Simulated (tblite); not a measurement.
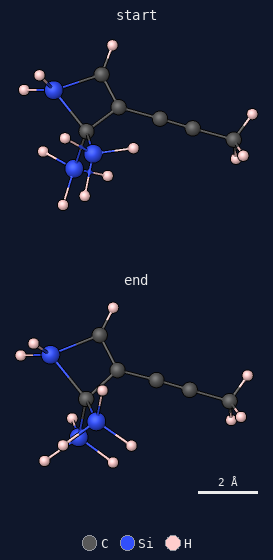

The structure of C₆H₁₂Si₃ before (top) and after (bottom) a relaxation, at one scale.

A ball-and-stick model, seen at a tilt.

The calculation used GFN2-xTB geometry optimisation, gas phase in tblite 0.8.0. 

Describe what moved and what it gained.

Answer. The energy falls by 113.2 kJ/mol in 180 geometry steps. An H atom moves most after the best rigid fit: 1.36 Å. Largest moves by element: H 1.36 Å, Si 0.21 Å, C 0.19 Å. Among the contacts that change: C–Si 1.804 → 1.951 Å, C–C 1.490 → 1.400 Å, C–C 1.270 → 1.351 Å, C–Si 1.796 → 1.872 Å. Bond angles that change, for instance: Si–C–H 130.5° → 139.1°, H–Si–H 115.0° → 108.4°, C–C–C 100.4° → 106.1°. Among other motions, torsion angles change about C–Si by about 55°, C–Si by about 45°.

Timing: the GFN2-xTB geometry optimisation behind this (21 atoms in its input) took 1.9 s of wall time on one thread of Arm Neoverse V2, with a peak memory of 0.18 GiB. The host was shared with other jobs.
